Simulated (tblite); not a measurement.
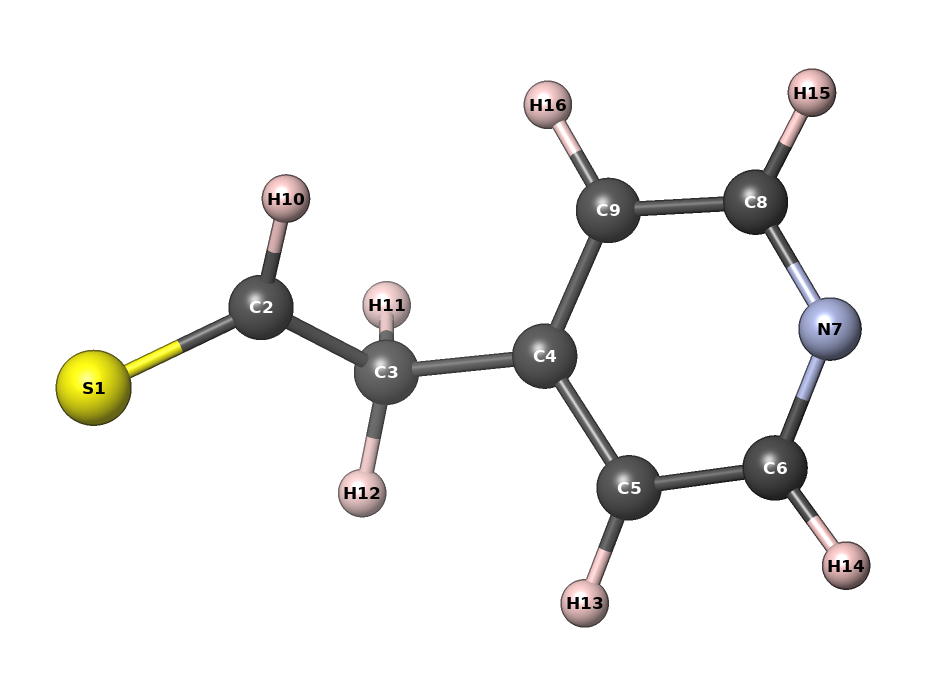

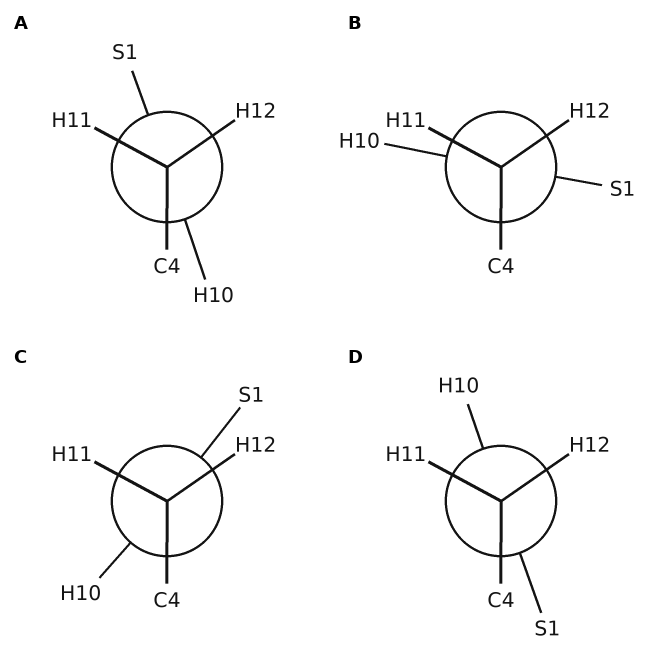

Depth is shown by fading: the farther an atom, the more it takes the colour of the background. Bonds that would overlap in a projection are set slightly apart. Charge +1, doublet. The computed structure is the end point of a GFN2-xTB optimisation. A GFN2-xTB frequency run at this geometry shows a minimum.

Which Newman projection shows the view along C3–C2, with C3 in front?

C. The torsion angle C4–C3–C2–S1 is −140°, anticlinal.

Run time: the GFN2-xTB harmonic vibrations run behind this (16 atoms in its input) took 2.2 s on one thread of Intel Xeon at 2.5 GHz, with a peak memory of 0.18 GiB. The host was shared with other jobs, which can slow a run.
